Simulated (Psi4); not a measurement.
**Run report: PN, property calculation**

- system: PN (phosphorous nitride)
- method: CASSCF/cc-pVTZ, RHF (Psi4 1.11)

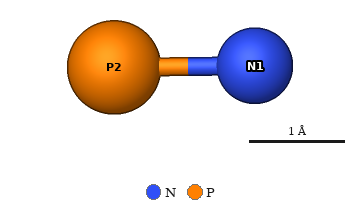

*The structure (ball-and-stick view, seen on its broad side; atoms are numbered from 1 in the order of the input).*

Bond lengths as drawn: N–P 1.49 Å.

Results in brief:

```tsv
quantity	value
outcome	converged
total energy	−395.305873 hartree
SCF energy	−395.175219 hartree
CASSCF energy	−395.305873 hartree
correlation energy	−0.130654 hartree
basis functions	64
hardware	1 thread of AMD EPYC (Zen 3), 24 GiB of memory available, shared host
wall time	20 s
peak memory	0.33 GiB
```

Notes:

The record of the run, not the program, notes: active space taken by orbital order; may be a local solution.

Input (run.py):
```python
import psi4

psi4.set_memory('1600 MB')
psi4.set_num_threads(1)
psi4.set_output_file('np.out', False)

geom = psi4.geometry("""
0 1
N      0.00000000     0.00000000     0.00000000
P      0.00000000     0.00000000     2.81732843
units au
symmetry c1
""")

options = {'basis': 'cc-pVTZ', 'puream': True, 'scf_type': 'df', 'restricted_docc': [8], 'active': [7], 'mcscf_type': 'df', 'mcscf_maxiter': 80, 'mcscf_r_convergence': 0.0001, 'mcscf_e_convergence': 1e-06, 'nat_orbs': True}
psi4.set_options(options)

result, w = psi4.energy('casscf', return_wfn=True)
psi4.oeprop(w, 'DIPOLE', 'QUADRUPOLE', 'MULLIKEN_CHARGES', 'LOWDIN_CHARGES', title='CASSCF')
print(f'total energy {result:.8f} hartree = {result * 27.211386:.5f} eV')
```

Launched with:
```bash
python run.py
```

The program's output:
```
Psi4 1.11 release

   => Loading Basis Set <=

    Name: CC-PVTZ
    Role: ORBITAL
    Keyword: BASIS

         ---------------------------------------------------------
                                   SCF
                              RHF Reference
                        1 Threads,   1525 MiB Core
         ---------------------------------------------------------

  ==> Geometry <==

    Molecular point group: c1
    Full point group: C_inf_v

    Geometry (in Bohr), charge = 0, multiplicity = 1:

       Center              X                  Y                   Z               Mass
    ------------   -----------------  -----------------  -----------------  -----------------
         N            0.000000000000     0.000000000000    -1.940182280867    14.003074004430
         P            0.000000000000     0.000000000000     0.877146149133    30.973761998420

  Running in c1 symmetry.

  Rotational constants: A = ************  B =      0.78649  C =      0.78649 [cm^-1]
  Rotational constants: A = ************  B =  23578.24836  C =  23578.24836 [MHz]
  Nuclear repulsion =   37.269350240433290

  Charge       = 0
  Multiplicity = 1
  Electrons    = 22
  Nalpha       = 11
  Nbeta        = 11

  ==> Algorithm <==

  SCF Algorithm Type is DF.
  DIIS enabled.
  MOM disabled.
  Fractional occupation disabled.
  Guess Type is SAD.
  Energy threshold   = 1.00e-08
  Density threshold  = 1.00e-08
  Integral threshold = 1.00e-12

  ==> Primary Basis <==

  Basis Set: CC-PVTZ
    Blend: CC-PVTZ
    Number of shells: 22
    Number of basis functions: 64
    Number of Cartesian functions: 74
    Spherical Harmonics?: true
    Max angular momentum: 3

   => Loading Basis Set <=

    Name: (CC-PVTZ AUX)
    Role: JKFIT
    Keyword: DF_BASIS_SCF

  ==> Integral Setup <==

  DFHelper Memory: AOs need 0.007 GiB; user supplied 1.118 GiB.
  SCF_SUBTYPE=INCORE selected. In-core MEM_DF algorithm will be used.
  Using in-core AOs.

  ==> MemDFJK: Density-Fitted J/K Matrices <==

    J tasked:                   Yes
    K tasked:                   Yes
    wK tasked:                   No
    Memory [MiB]:              1144
    Algorithm:                 Core
    Schwarz Cutoff:           1E-12
    Mask sparsity (%):       0.0000
    Fitting Condition:        1E-10

   => Auxiliary Basis Set <=

  Basis Set: (CC-PVTZ AUX)
    Blend: CC-PVTZ-JKFIT
    Number of shells: 62
    Number of basis functions: 200
    Number of Cartesian functions: 241
    Spherical Harmonics?: true
    Max angular momentum: 4

  Minimum eigenvalue in the overlap matrix is 2.7794641401E-03.
  Reciprocal condition number of the overlap matrix is 7.0956454247E-04.
    Using symmetric orthogonalization.

  ==> Pre-Iterations <==

  SCF Guess: Superposition of Atomic Densities via on-the-fly atomic UHF (no occupation information).

   -------------------------
    Irrep   Nso     Nmo
   -------------------------
     A         64      64
   -------------------------
    Total      64      64
   -------------------------

  ==> Iterations <==

                           Total Energy        Delta E     RMS |[F,P]|

   @DF-RHF iter SAD:  -394.32865670560193   -3.94329e+02   0.00000e+00
   @DF-RHF iter   1:  -395.04785288246347   -7.19196e-01   7.64480e-03 ADIIS/DIIS
   @DF-RHF iter   2:  -394.99840361264438    4.94493e-02   9.31772e-03 ADIIS/DIIS
   @DF-RHF iter   3:  -395.17415981107655   -1.75756e-01   4.84395e-04 ADIIS/DIIS
   @DF-RHF iter   4:  -395.17498874888315   -8.28938e-04   2.45054e-04 ADIIS/DIIS
   @DF-RHF iter   5:  -395.17518646725614   -1.97718e-04   7.98285e-05 DIIS
   @DF-RHF iter   6:  -395.17521755035892   -3.10831e-05   1.29736e-05 DIIS
   @DF-RHF iter   7:  -395.17521897549722   -1.42514e-06   2.68461e-06 DIIS
   @DF-RHF iter   8:  -395.17521901348437   -3.79871e-08   3.93934e-07 DIIS
   @DF-RHF iter   9:  -395.17521901418331   -6.98947e-10   9.07796e-08 DIIS
   @DF-RHF iter  10:  -395.17521901421884   -3.55271e-11   9.51354e-09 DIIS
  Energy and wave function converged.

  ==> Post-Iterations <==

    Orbital Energies [Eh]
    ---------------------

    Doubly Occupied:

       1A    -79.992065     2A    -15.613316     3A     -7.538928
       4A     -5.430017     5A     -5.430017     6A     -5.429973
       7A     -1.135951     8A     -0.663402     9A     -0.483581
      10A     -0.441352    11A     -0.441352

    Virtual:

      12A      0.049836    13A      0.049836    14A      0.170330
      15A      0.354320    16A      0.397663    17A      0.397663
      18A      0.427533    19A      0.427533    20A      0.449687
      21A      0.578089    22A      0.578089    23A      0.619196
      24A      0.721227    25A      0.721227    26A      0.994395
      27A      1.091956    28A      1.242004    29A      1.242004
      30A      1.410006    31A      1.410006    32A      1.487036
      33A      1.487036    34A      1.548897    35A      1.548897
      36A      1.555771    37A      1.656801    38A      1.656801
      39A      1.762769    40A      1.762769    41A      1.981694
      42A      2.079198    43A      2.079198    44A      2.115605
      45A      2.305869    46A      2.305869    47A      2.522946
      48A      3.355439    49A      3.448572    50A      3.448572
      51A      4.269467    52A      4.269467    53A      4.397298
      54A      4.397298    55A      4.515661    56A      4.637238
      57A      4.637238    58A      4.861047    59A      4.951968
      60A      4.951968    61A      5.335781    62A      5.335781
      63A      5.538582    64A      8.079389

    Final Occupation by Irrep:
              A
    DOCC [    11 ]
    NA   [    11 ]
    NB   [    11 ]

  @DF-RHF Final Energy:  -395.17521901421884

   => Energetics <=

    Nuclear Repulsion Energy =             37.2693502404332904
    One-Electron Energy =                -619.6892314784213340
    Two-Electron Energy =                 187.2446622237692111
    Total Energy =                       -395.1752190142188965

Computation Completed

Properties will be evaluated at   0.000000,   0.000000,   0.000000 [a0]

Properties computed using the SCF density matrix

 Multipole Moments:

 ------------------------------------------------------------------------------------
     Multipole            Electronic (a.u.)      Nuclear  (a.u.)        Total (a.u.)
 ------------------------------------------------------------------------------------

 L = 1.  Multiply by 2.5417464519 to convert [e a0] to [Debye]
 Dipole X            :         -0.0000000            0.0000000           -0.0000000
 Dipole Y            :         -0.0000000            0.0000000           -0.0000000
 Dipole Z            :          1.6559492           -0.4240837            1.2318655
 Magnitude           :                                                    1.2318655

 ------------------------------------------------------------------------------------

	total time  =          1 seconds =       0.02 minutes
  Constructing Basis Sets for MCSCF...

   => Loading Basis Set <=

    Name: (CC-PVTZ AUX)
    Role: JKFIT
    Keyword: DF_BASIS_SCF

         ---------------------------------------------------------
                Multi-Configurational Self-Consistent Field
                            (a 'D E T C I' module)

         ---------------------------------------------------------

   ==> Parameters <==

    EX LEVEL       =        6      H0 BLOCKSIZE  =     1000
    VAL EX LEVEL   =        0      H0 GUESS SIZE =     1000
    H0COUPLINGSIZE =        0      H0 COUPLING   =       NO
    MAXITER        =       12      NUM PRINT     =       20
    NUM ROOTS      =        1      ICORE         =        1
    PRINT LVL      =        1      FCI           =      YES
    R CONV         = 1.00e-07      MIXED         =      YES
    E CONV         = 1.00e-06      MIXED4        =      YES
    R4S            =       NO      REPL OTF      =       NO
    DIAG METHOD    =      SEM      FOLLOW ROOT   =        0
    PRECONDITIONER = DAVIDSON      UPDATE        = DAVIDSON
    S              =   0.0000      Ms0           =      YES
    GUESS VECTOR   =  H0BLOCK      OPENTYPE      =     NONE
    COLLAPSE SIZE  =        1      HD AVG        = EVANGELISTI
    MAX NUM VECS   =       13      REF SYM       =     AUTO
    IOPEN        =       NO

    EX ALLOW       =  1  1  1  1  1  1
    STATE AVERAGE  =  0(1.00)

   ==> CI Orbital and Space information <==

   ------------------------------------
               Space    Total     A
   ------------------------------------
                 Nso       64    64
                 Nmo       64    64
               Ndocc       11    11
               Nsocc        0     0
   ------------------------------------
               MCSCF Spaces
   ------------------------------------
         Frozen DOCC        0     0
     Restricted DOCC        8     8
              Active        7     7
     Restricted UOCC       49    49
         Frozen UOCC        0     0
   ------------------------------------

   ==> Setting up CI strings <==

    There are 35 alpha and 35 beta strings
    The CI space requires 1225 (1.22E+03) determinants and 1 blocks

   ==> Setting up DF-MCSCF integrals <==

  DFHelper Memory: AOs need 0.007 GiB; user supplied 1.192 GiB.
  SCF_SUBTYPE=INCORE selected. In-core MEM_DF algorithm will be used.
  Using in-core AOs.

  ==> MemDFJK: Density-Fitted J/K Matrices <==

    J tasked:                   Yes
    K tasked:                   Yes
    wK tasked:                   No
    Memory [MiB]:              1220
    Algorithm:                 Core
    Schwarz Cutoff:           1E-12
    Mask sparsity (%):       0.0000
    Fitting Condition:        1E-10

   => Auxiliary Basis Set <=

  Basis Set: (CC-PVTZ AUX)
    Blend: CC-PVTZ-JKFIT
    Number of shells: 62
    Number of basis functions: 200
    Number of Cartesian functions: 241
    Spherical Harmonics?: true
    Max angular momentum: 4

  DFHelper Memory: AOs need 0.007 GiB; user supplied 1.192 GiB.
  SCF_SUBTYPE=INCORE selected. In-core MEM_DF algorithm will be used.
  Using in-core AOs.

   ==> Starting DF-MCSCF iterations <==

           Iter         Total Energy       Delta E   Orb RMS    CI RMS  NCI NORB
   @DF-MCSCF  1:   -395.236144312926   -6.0925e-02  6.01e-03  3.75e-07    9    1  Initial CI
      Warning! Maxstep = 1.17, scaling to 0.50
   @DF-MCSCF  2:   -395.269053686963   -3.2909e-02  4.96e-03  2.64e-06   10    1  TS
   @DF-MCSCF  3:   -395.291020093388   -2.1966e-02  2.96e-03  1.66e-06   10    1  TS
   @DF-MCSCF  4:   -395.297210083935   -6.1900e-03  1.53e-03  1.11e-06   10    1  TS, DIIS
   @DF-MCSCF  5:   -395.300213298915   -3.0032e-03  1.02e-03  1.07e-06   10    1  TS, DIIS
   @DF-MCSCF  6:   -395.301534070466   -1.3208e-03  7.77e-04  5.33e-07   10    1  TS, DIIS
   @DF-MCSCF  7:   -395.302639381319   -1.1053e-03  5.80e-04  7.73e-07   10    1  TS, DIIS
   @DF-MCSCF  8:   -395.302930310185   -2.9093e-04  3.69e-04  4.37e-07    9    1  TS, DIIS
   @DF-MCSCF  9:   -395.303117981137   -1.8767e-04  2.18e-04  2.53e-07    9    1  TS, DIIS
   @DF-MCSCF 10:   -395.303618579581   -5.0060e-04  2.18e-04  9.97e-08   11    1  TS, DIIS
   @DF-MCSCF 11:   -395.303969078076   -3.5050e-04  1.69e-04  8.53e-08   10    1  TS, DIIS
   @DF-MCSCF 12:   -395.304332116895   -3.6304e-04  1.76e-04  1.33e-07   10    1  TS, DIIS
   @DF-MCSCF 13:   -395.304695103998   -3.6299e-04  1.90e-04  8.70e-08   11    1  TS, DIIS
   @DF-MCSCF 14:   -395.304982710079   -2.8761e-04  1.86e-04  8.23e-08   11    1  TS, DIIS
   @DF-MCSCF 15:   -395.305198757992   -2.1605e-04  1.58e-04  8.86e-08   11    1  TS, DIIS
   @DF-MCSCF 16:   -395.305373580962   -1.7482e-04  1.21e-04  8.49e-08   11    1  TS, DIIS
   @DF-MCSCF 17:   -395.305581456325   -2.0788e-04  9.02e-05  1.11e-07   11    1  TS, DIIS
   @DF-MCSCF 18:   -395.305718050655   -1.3659e-04  7.22e-05  2.42e-08   12    1  TS, DIIS
   @DF-MCSCF 19:   -395.305801993043   -8.3942e-05  6.12e-05  7.11e-08   11    1  TS, DIIS
   @DF-MCSCF 20:   -395.305831412800   -2.9420e-05  5.67e-05  4.65e-08   11    1  TS, DIIS
   @DF-MCSCF 21:   -395.305863794450   -3.2382e-05  3.47e-05  2.10e-08   12    1  TS, DIIS
   @DF-MCSCF 22:   -395.305866410393   -2.6159e-06  2.75e-05  2.81e-08   10    1  TS, DIIS
   @DF-MCSCF 23:   -395.305871767227   -5.3568e-06  1.65e-05  1.12e-08   12    1  TS, DIIS
   @DF-MCSCF 24:   -395.305872665486   -8.9826e-07  9.09e-06  1.38e-08   11    1  TS, DIIS

          @DF-MCSCF has converged!

   @DF-MCSCF Final Energy: -395.305872665486049

   Computing CI Natural Orbitals

   ==> Starting CI iterations <==

    H0 Block Eigenvalue = -395.30522991

    Simultaneous Expansion Method (Block Davidson Method)
    Using 1 initial trial vectors

     Iter   Root       Total Energy       Delta E      C RMS

   @CI  0:     0   -395.305229908499   -1.0386E+01   5.0201E-02
   @CI  1:     0   -395.305831846177   -6.0194E-04   1.1607E-02
   @CI  2:     0   -395.305868469112   -3.6623E-05   3.5990E-03
   @CI  3:     0   -395.305872129191   -3.6601E-06   1.0989E-03
   @CI  4:     0   -395.305872566099   -4.3691E-07   4.0520E-04 c

   ==> Energetics <==

    SCF energy =         -395.175219014218897
    Total MCSCF energy = -395.305872665486049

   ==> MCSCF root 0 information <==

    MCSCF Root 0 energy =  -395.305872566098515

   Active Space Natural occupation numbers:

         A   1.970076         A   1.917535         A   1.917535
         A   0.082110         A   0.082110         A   0.027964
         A   0.002669

   The 20 most important determinants:

    *   1    0.952697  (    0,    0)  9AX 10AX 11AX
    *   2   -0.143556  (    1,    1)  9AX 10AX 12AX
    *   3   -0.143556  (    5,    5)  9AX 11AX 13AX
    *   4   -0.085862  (    1,    5)  9AX 10AA 11AB 12AA 13AB
    *   5   -0.085862  (    5,    1)  9AX 10AB 11AA 12AB 13AA
    *   6   -0.060032  (   12,   12)  10AX 11AX 14AX
    *   7    0.050641  (    1,   12)  9AA 10AX 11AB 12AA 14AB
    *   8    0.050641  (   12,    1)  9AB 10AX 11AA 12AB 14AA
    *   9    0.050641  (    5,   12)  9AA 10AB 11AX 13AA 14AB
    *  10    0.050641  (   12,    5)  9AB 10AA 11AX 13AB 14AA
    *  11   -0.048785  (    0,    7)  9AX 10AA 11AA 12AB 13AB
    *  12   -0.048785  (    7,    0)  9AX 10AB 11AB 12AA 13AA
    *  13    0.044129  (    7,    7)  9AX 12AX 13AX
    *  14   -0.037077  (    2,    4)  9AX 10AB 11AA 12AA 13AB
    *  15   -0.037077  (    4,    2)  9AX 10AA 11AB 12AB 13AA
    *  16   -0.031958  (   22,   22)  10AX 11AX 15AX
    *  17    0.031780  (    0,   18)  9AA 10AA 11AX 13AB 14AB
    *  18    0.031780  (   18,    0)  9AB 10AB 11AX 13AA 14AA
    *  19    0.031780  (    0,   14)  9AA 10AX 11AA 12AB 14AB
    *  20    0.031780  (   14,    0)  9AB 10AX 11AB 12AA 14AA

Properties will be evaluated at   0.000000,   0.000000,   0.000000 [a0]

Properties computed using the CASSCF density matrix

 Multipole Moments:

 ------------------------------------------------------------------------------------
     Multipole            Electronic (a.u.)      Nuclear  (a.u.)        Total (a.u.)
 ------------------------------------------------------------------------------------

 L = 1.  Multiply by 2.5417464519 to convert [e a0] to [Debye]
 Dipole X            :          0.0000000            0.0000000            0.0000000
 Dipole Y            :          0.0000000            0.0000000            0.0000000
 Dipole Z            :          1.4310423           -0.4240837            1.0069586
 Magnitude           :                                                    1.0069586

 ------------------------------------------------------------------------------------

Properties will be evaluated at   0.000000,   0.000000,   0.000000 [a0]

Properties computed using the CASSCF density matrix

 Multipole Moments:

 ------------------------------------------------------------------------------------
     Multipole            Electronic (a.u.)      Nuclear  (a.u.)        Total (a.u.)
 ------------------------------------------------------------------------------------

 L = 1.  Multiply by 2.5417464519 to convert [e a0] to [Debye]
 Dipole X            :          0.0000000            0.0000000            0.0000000
 Dipole Y            :          0.0000000            0.0000000            0.0000000
 Dipole Z            :          1.4310423           -0.4240837            1.0069586
 Magnitude           :                                                    1.0069586

 L = 2.  Multiply by 1.3450342976 to convert [e a0^2] to [Debye ang]
 Quadrupole XX       :        -12.9845300            0.0000000          -12.9845300
 Quadrupole XY       :         -0.0000000            0.0000000           -0.0000000
 Quadrupole XZ       :         -0.0000000            0.0000000           -0.0000000
 Quadrupole YY       :        -12.9845300            0.0000000          -12.9845300
 Quadrupole YZ       :         -0.0000000            0.0000000           -0.0000000
 Quadrupole ZZ       :        -52.9677914           37.8909315          -15.0768600
 Traceless XX        :         13.3277538          -12.6303105            0.6974433
 Traceless YY        :         13.3277538          -12.6303105            0.6974433
 Traceless ZZ        :        -26.6555076           25.2606210           -1.3948866

 ------------------------------------------------------------------------------------
  Mulliken Charges: (a.u.)
   Center  Symbol    Alpha    Beta     Spin     Total
       1     N     3.63114  3.63114  0.00000 -0.26227
       2     P     7.36886  7.36886  0.00000  0.26227

   Total alpha = 11.00000, Total beta = 11.00000, Total charge = -0.00000

  Lowdin Charges: (a.u.)
   Center  Symbol    Alpha    Beta     Spin     Total
       1     N     3.59882  3.59882  0.00000 -0.19763
       2     P     7.40118  7.40118  0.00000  0.19763

  Total alpha = 11.00000, Total beta = 11.00000, Total charge = -0.00000
```

Standard output:
```
total energy -395.30587257 hartree = -10756.82069 eV
```
